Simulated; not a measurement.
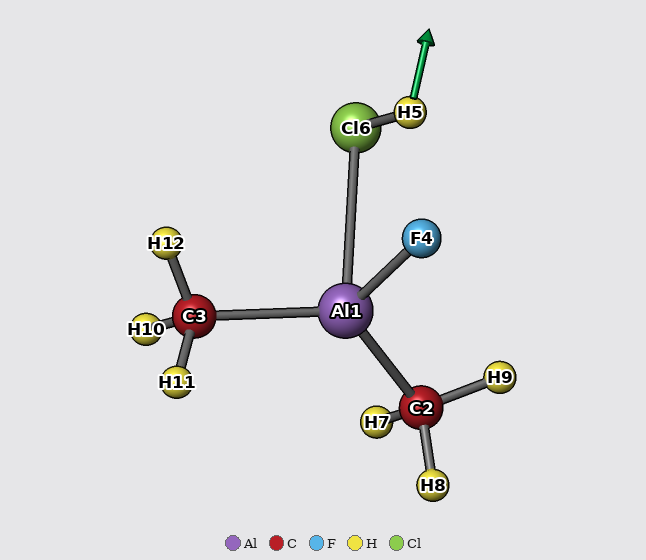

The arrows show one normal mode. Harmonic vibrations computed with RKS PBE0-D4/def2-TZVP at a stationary point of the same level.

What kind of motion is it?

Answer. Mostly Al–Cl–H bending.

Estimate its harmonic wavenumber.

Answer. 390 cm⁻¹; it is mode 10 of 30 counted from the lowest.

A run of the PBE0-D4/def2-TZVP vibrational analysis behind this (12 atoms in its input) took 80 s (wall time) on 8 threads of Arm Neoverse V2. The host was shared with other jobs. The program was a development build.
